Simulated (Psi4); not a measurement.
Energy and gradient calculation, with input and output: BN$_{2}$H$_{5}$O

- system: BN$_{2}$H$_{5}$O, SMILES NB(N)O
- method: HF/6-31G*, RHF (Psi4 1.11)

The geometry comes from this level: PBE0-D4/def2-TZVP.

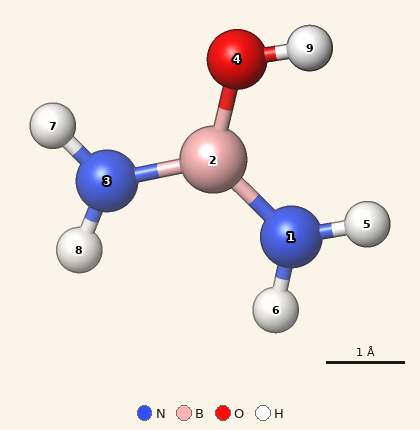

Fig. 1: The input geometry (ball-and-stick view, seen at a tilt; atoms are numbered from 1 in the order of the input). Bond lengths as drawn: B–N 1.42 Å, B–O 1.38 Å, H–N 1.00 Å and H–O 0.96 Å.

## Key numbers

- outcome: converged
- total energy: −211.484048 hartree
- basis functions: 70
- largest force: 0.718 eV/Å
- HOMO: −10.09 eV
- LUMO: 5.69 eV
- dipole moment: 2.03 D
- hardware: 1 thread of AMD EPYC (Zen 3), 24 GiB of memory available, shared host
- wall time: 2.5 s
- peak memory: 0.22 GiB

## Input (job.inp)
```
memory 1.6 GB

molecule {
  0 1
  N     -0.441600     0.751400    -0.892900
  B     -0.082800    -0.088000     0.198400
  N      1.187800    -0.706100     0.277100
  O     -0.955400    -0.345100     1.240700
  H     -1.333400     1.201500    -0.978200
  H      0.177000     0.949400    -1.657000
  H      1.428400    -1.295400     1.052100
  H      1.910600    -0.605300    -0.408900
  H     -1.802000     0.091400     1.151700
  units angstrom
  symmetry c1
}

set globals {
  basis       6-31G*
  scf_type    df
  level_shift 0.5
}

result, w = gradient('scf', return_wfn=True)
```

Launch command:
```bash
psi4 -n 1 job.inp job.out
```

## Output
```
Psi4 1.11 release

gradient() will perform analytic gradient computation.

   => Loading Basis Set <=

    Name: 6-31G*
    Role: ORBITAL
    Keyword: BASIS

         ---------------------------------------------------------
                                   SCF
                              RHF Reference
                        1 Threads,   1525 MiB Core
         ---------------------------------------------------------

  ==> Geometry <==

    Molecular point group: c1
    Full point group: C1

    Geometry (in Angstrom), charge = 0, multiplicity = 1:

       Center              X                  Y                   Z               Mass
    ------------   -----------------  -----------------  -----------------  -----------------
         N           -0.352332970408     0.843158503436    -1.102046951068    14.003074004430
         B            0.006467029592     0.003758503436    -0.010746951068    11.009305360000
         N            1.277067029592    -0.614341496564     0.067953048932    14.003074004430
         O           -0.866132970408    -0.253341496564     1.031553048932    15.994914619570
         H           -1.244132970408     1.293258503436    -1.187346951068     1.007825032230
         H            0.266267029592     1.041158503436    -1.866146951068     1.007825032230
         H            1.517667029592    -1.203641496564     0.842953048932     1.007825032230
         H            1.999867029592    -0.513541496564    -0.618046951068     1.007825032230
         H           -1.712732970408     0.183158503436     0.942553048932     1.007825032230

  Running in c1 symmetry.

  Rotational constants: A =      0.31810  B =      0.29919  C =      0.15418 [cm^-1]
  Rotational constants: A =   9536.29600  B =   8969.40905  C =   4622.08555 [MHz]
  Nuclear repulsion =  117.002155734601828

  Charge       = 0
  Multiplicity = 1
  Electrons    = 32
  Nalpha       = 16
  Nbeta        = 16

  ==> Algorithm <==

  SCF Algorithm Type is DF.
  DIIS enabled.
  MOM disabled.
  Fractional occupation disabled.
  Guess Type is SAD.
  Energy threshold   = 1.00e-08
  Density threshold  = 1.00e-08
  Integral threshold = 1.00e-12

  ==> Primary Basis <==

  Basis Set: 6-31G*
    Blend: 6-31G*
    Number of shells: 34
    Number of basis functions: 70
    Number of Cartesian functions: 70
    Spherical Harmonics?: false
    Max angular momentum: 2

   => Loading Basis Set <=

    Name: (6-31G* AUX)
    Role: JKFIT
    Keyword: DF_BASIS_SCF

  ==> Integral Setup <==

  DFHelper Memory: AOs need 0.019 GiB; user supplied 1.118 GiB.
  SCF_SUBTYPE=INCORE selected. In-core MEM_DF algorithm will be used.
  Using in-core AOs.

  ==> MemDFJK: Density-Fitted J/K Matrices <==

    J tasked:                   Yes
    K tasked:                   Yes
    wK tasked:                   No
    Memory [MiB]:              1144
    Algorithm:                 Core
    Schwarz Cutoff:           1E-12
    Mask sparsity (%):       0.1224
    Fitting Condition:        1E-10

   => Auxiliary Basis Set <=

  Basis Set: (6-31G* AUX)
    Blend: CC-PVDZ-JKFIT
    Number of shells: 141
    Number of basis functions: 449
    Number of Cartesian functions: 449
    Spherical Harmonics?: false
    Max angular momentum: 3

  Minimum eigenvalue in the overlap matrix is 7.7354911734E-03.
  Reciprocal condition number of the overlap matrix is 1.1409088324E-03.
    Using symmetric orthogonalization.

  ==> Pre-Iterations <==

  SCF Guess: Superposition of Atomic Densities via on-the-fly atomic UHF (no occupation information).

   -------------------------
    Irrep   Nso     Nmo
   -------------------------
     A         70      70
   -------------------------
    Total      70      70
   -------------------------

  ==> Iterations <==

                           Total Energy        Delta E     RMS |[F,P]|

   @DF-RHF iter SAD:  -210.49733568374069   -2.10497e+02   0.00000e+00
   @DF-RHF iter   1:  -211.30438199579203   -8.07046e-01   8.95239e-03 DIIS/ADIIS
   @DF-RHF iter   2:  -211.44499962332060   -1.40618e-01   4.59402e-03 DIIS/ADIIS
   @DF-RHF iter   3:  -211.48300245066812   -3.80028e-02   5.37074e-04 DIIS/ADIIS
   @DF-RHF iter   4:  -211.48398196255008   -9.79512e-04   1.60798e-04 DIIS/ADIIS
   @DF-RHF iter   5:  -211.48404268279859   -6.07202e-05   4.08856e-05 DIIS
   @DF-RHF iter   6:  -211.48404753710332   -4.85430e-06   1.04212e-05 DIIS
   @DF-RHF iter   7:  -211.48404800353040   -4.66427e-07   2.58477e-06 DIIS
   @DF-RHF iter   8:  -211.48404804801794   -4.44875e-08   6.58253e-07 DIIS
   @DF-RHF iter   9:  -211.48404805044703   -2.42909e-09   1.16949e-07 DIIS
   @DF-RHF iter  10:  -211.48404805052505   -7.80176e-11   4.29296e-08 DIIS
   @DF-RHF iter  11:  -211.48404805053232   -7.27596e-12   1.39793e-08 DIIS
   @DF-RHF iter  12:  -211.48404805053306   -7.38964e-13   2.62587e-09 DIIS
  Energy and wave function converged.

  ==> Post-Iterations <==

    Orbital Energies [Eh]
    ---------------------

    Doubly Occupied:

       1A    -20.541899     2A    -15.529172     3A    -15.517413
       4A     -7.603975     5A     -1.331891     6A     -1.144669
       7A     -1.110505     8A     -0.735701     9A     -0.685337
      10A     -0.664621    11A     -0.611513    12A     -0.578871
      13A     -0.526121    14A     -0.518272    15A     -0.419244
      16A     -0.370620

    Virtual:

      17A      0.209141    18A      0.264411    19A      0.280796
      20A      0.294823    21A      0.305632    22A      0.336272
      23A      0.409427    24A      0.471058    25A      0.522867
      26A      0.656714    27A      0.782015    28A      0.803092
      29A      0.833014    30A      0.945990    31A      0.975664
      32A      1.008580    33A      1.061398    34A      1.078423
      35A      1.188257    36A      1.196354    37A      1.224000
      38A      1.239365    39A      1.280947    40A      1.303043
      41A      1.363327    42A      1.426610    43A      1.458941
      44A      1.487813    45A      1.494867    46A      1.583017
      47A      1.636037    48A      1.776801    49A      1.888292
      50A      1.985492    51A      1.997914    52A      2.030489
      53A      2.060118    54A      2.325744    55A      2.330415
      56A      2.481944    57A      2.603300    58A      2.619353
      59A      2.636304    60A      2.684847    61A      2.795877
      62A      2.880939    63A      2.909367    64A      3.109053
      65A      3.228130    66A      3.305249    67A      3.934874
      68A      4.275067    69A      4.372658    70A      4.442489

    Final Occupation by Irrep:
              A
    DOCC [    16 ]
    NA   [    16 ]
    NB   [    16 ]

  @DF-RHF Final Energy:  -211.48404805053306

   => Energetics <=

    Nuclear Repulsion Energy =            117.0021557346018284
    One-Electron Energy =                -521.1927588290521953
    Two-Electron Energy =                 192.7065550439172910
    Total Energy =                       -211.4840480505330618

Computation Completed

Properties will be evaluated at   0.000000,   0.000000,   0.000000 [a0]

Properties computed using the SCF density matrix

 Multipole Moments:

 ------------------------------------------------------------------------------------
     Multipole            Electronic (a.u.)      Nuclear  (a.u.)        Total (a.u.)
 ------------------------------------------------------------------------------------

 L = 1.  Multiply by 2.5417464519 to convert [e a0] to [Debye]
 Dipole X            :         -0.8439502            0.7622115           -0.0817387
 Dipole Y            :         -0.3012011            0.7448773            0.4436762
 Dipole Z            :          1.0928773           -1.7498910           -0.6570137
 Magnitude           :                                                    0.7969923

 ------------------------------------------------------------------------------------

	total time  =          1 seconds =       0.02 minutes

         ------------------------------------------------------------
                                   SCF GRAD
         ------------------------------------------------------------

  ==> Geometry <==

    Molecular point group: c1
    Full point group: C1

    Geometry (in Angstrom), charge = 0, multiplicity = 1:

       Center              X                  Y                   Z               Mass
    ------------   -----------------  -----------------  -----------------  -----------------
         N           -0.352332970408     0.843158503436    -1.102046951068    14.003074004430
         B            0.006467029592     0.003758503436    -0.010746951068    11.009305360000
         N            1.277067029592    -0.614341496564     0.067953048932    14.003074004430
         O           -0.866132970408    -0.253341496564     1.031553048932    15.994914619570
         H           -1.244132970408     1.293258503436    -1.187346951068     1.007825032230
         H            0.266267029592     1.041158503436    -1.866146951068     1.007825032230
         H            1.517667029592    -1.203641496564     0.842953048932     1.007825032230
         H            1.999867029592    -0.513541496564    -0.618046951068     1.007825032230
         H           -1.712732970408     0.183158503436     0.942553048932     1.007825032230

  Nuclear repulsion =  117.002155734601828

  ==> Basis Set <==

  Basis Set: 6-31G*
    Blend: 6-31G*
    Number of shells: 34
    Number of basis functions: 70
    Number of Cartesian functions: 70
    Spherical Harmonics?: false
    Max angular momentum: 2

  ==> DFJKGrad: Density-Fitted SCF Gradients <==

    Gradient:                    1
    J tasked:                  Yes
    K tasked:                  Yes
    wK tasked:                  No
    Integrals threads:           1
    Memory [MiB]:             1144
    Schwarz Cutoff:          1E-12
    Fitting Condition:       1E-10

   => Auxiliary Basis Set <=

  Basis Set: (6-31G* AUX)
    Blend: CC-PVDZ-JKFIT
    Number of shells: 141
    Number of basis functions: 449
    Number of Cartesian functions: 449
    Spherical Harmonics?: false
    Max angular momentum: 3

  -Total Gradient:
     Atom            X                  Y                   Z
    ------   -----------------  -----------------  -----------------
       1        0.003184633829    -0.005962247104     0.007323159032
       2        0.002263902607     0.002218436297    -0.005187330040
       3       -0.008698586016     0.004244139409    -0.000540980344
       4        0.009929559502    -0.008005895015     0.005669130385
       5       -0.007739982622     0.003487435566    -0.000068860136
       6        0.005716077850     0.001565512126    -0.006628262480
       7        0.001745577685    -0.005212160850     0.007137756348
       8        0.005825766094     0.001244954661    -0.006234853169
       9       -0.012226948930     0.006419824909    -0.001469759593

	total time  =          0 seconds =       0.00 minutes

    Psi4 run time: 0:00:01.36
```

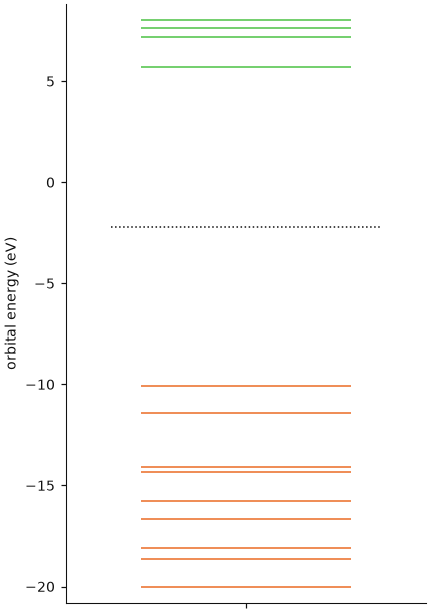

Fig. 2: Orbital energies near the frontier; the dotted line parts filled from empty levels, and levels within 0.02 eV of each other stand side by side. Highest filled −10.09 eV, lowest empty 5.69 eV, 15.78 eV apart.
